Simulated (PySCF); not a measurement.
## EPR calculation of C3H9O2Si

C3H9O2Si, multiplicity 2, SMILES [CH2]C(C)(O)O[SiH3], computed with UKS B3LYP, IGLO-III on C O Si, pcH-1 on H, non-relativistic, mean-field spin-orbit, GIAO (PySCF 2.14.0).

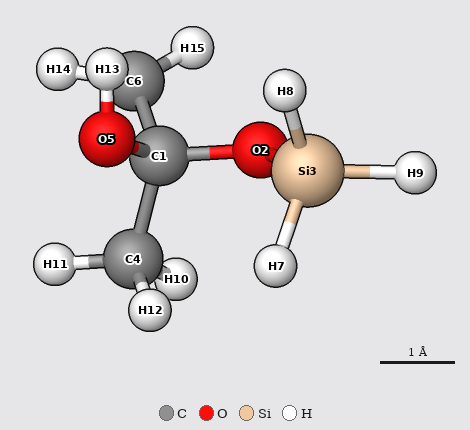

**Figure 1.** The structure as given in the input (ball-and-stick view, seen at a tilt; atoms are numbered from 1 in the order of the input). Bond lengths as drawn: C–C 1.49 to 1.52 Å, C–H 1.09 to 1.10 Å, C–O 1.41 Å, H–O 0.97 Å, H–Si 1.49 Å and O–Si 1.68 Å.

## Key numbers

| quantity | value |
| --- | --- |
| outcome | converged |
| total energy | −559.792320 hartree |
| ⟨S²⟩ | 0.754 |
| isotropic g | 2.0024 |
| hardware | 1 CPU thread, shared host |
| wall time | 95 s |
| peak memory | 1 GiB |

## Input
```
{"job": {"kind": "epr"}, "charge": 0, "multiplicity": 2}
C     -0.433279     0.365105    -0.018852
O      0.855433     0.057641    -0.501275
Si     1.858769    -1.025421     0.292838
C     -1.449780    -0.576713    -0.650567
O     -0.497411     0.136252     1.371987
C     -0.710875     1.798103    -0.335094
H      1.196155    -2.339027     0.548664
H      2.383271    -0.478712     1.580485
H      3.000116    -1.217772    -0.644084
H     -1.396582    -0.506004    -1.744658
H     -2.465937    -0.328867    -0.313481
H     -1.223430    -1.609659    -0.345488
H     -0.069690     0.882934     1.810393
H     -1.627352     2.258705     0.040456
H     -0.085665     2.322078    -1.058708
```

The first line tells a small driver script what to run in PySCF; the rest is the geometry in Å.

Launched with:
```bash
OMP_NUM_THREADS=1 python <driver script> task.json out
```

## Log
```
UKS, coarse grid
  cycle   1  E = -559.61590515  |g| = 7.16e-01
  cycle   2  E = -559.29585366  |g| = 1.18e+00
  cycle   3  E = -559.78730124  |g| = 1.10e-01
  cycle   4  E = -559.79119473  |g| = 5.39e-02
  cycle   5  E = -559.79222684  |g| = 1.82e-02
  cycle   6  E = -559.79233332  |g| = 4.83e-03
  cycle   7  E = -559.79234394  |g| = 1.05e-03
  cycle   8  E = -559.79234533  |g| = 5.28e-04
UKS, final grid
  cycle   1  E = -559.79232026  |g| = 5.92e-04
  cycle   2  E = -559.79232018  |g| = 7.43e-04
  cycle   3  E = -559.79232043  |g| = 5.46e-05
  cycle   4  E = -559.79232043  |g| = 3.09e-05
  cycle   5  E = -559.79232043  |g| = 1.25e-05
E = -559.79232043 Eh   <S^2> = 0.7539 (exact 0.7500)
g shifts (ppm)      1          2          3
  rmc          -146       -146       -146
  gc             26         32         44
  oz_so         -55         70        482
  total        -175        -44        380
hyperfine (MHz)  atom isotope    a_iso     a_fc   dipolar eigenvalues
    0   13C     -30.46     -30.47     -1.69     -1.26      2.95
    1   17O      -1.02      -1.02     -2.50      0.82      1.69
    2  29Si       0.85       0.85     -0.29      0.12      0.17
    3   13C      37.54      37.54     -3.63     -3.36      6.99
    4   17O     -13.51     -13.51    -14.60      6.84      7.77
    5   13C      90.52      90.67    -78.98    -78.39    157.37
    6    1H      -0.27      -0.27     -0.82     -0.74      1.55
    7    1H      -0.14      -0.14     -1.02     -0.98      2.00
    8    1H       0.10       0.10     -0.69     -0.66      1.35
    9    1H       2.17       2.17     -4.79     -2.30      7.09
   10    1H      -0.46      -0.46     -4.16     -2.49      6.65
   11    1H      32.54      32.54     -2.69     -1.26      3.95
   12    1H      -5.79      -5.79     -9.42      0.03      9.40
   13    1H     -61.27     -61.28    -38.00     -0.70     38.69
   14    1H     -64.79     -64.80    -38.24     -0.41     38.65
```

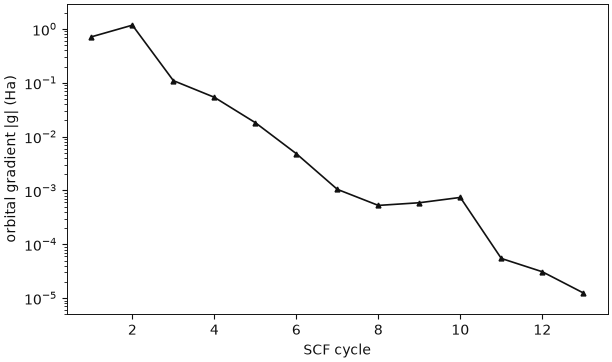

**Figure 2.** Convergence of the self-consistent field: orbital gradient |g| against the SCF cycle. All cycles printed in the log are drawn one after another.

Hardware: one thread of Arm Neoverse V1. The machine was shared with other jobs.
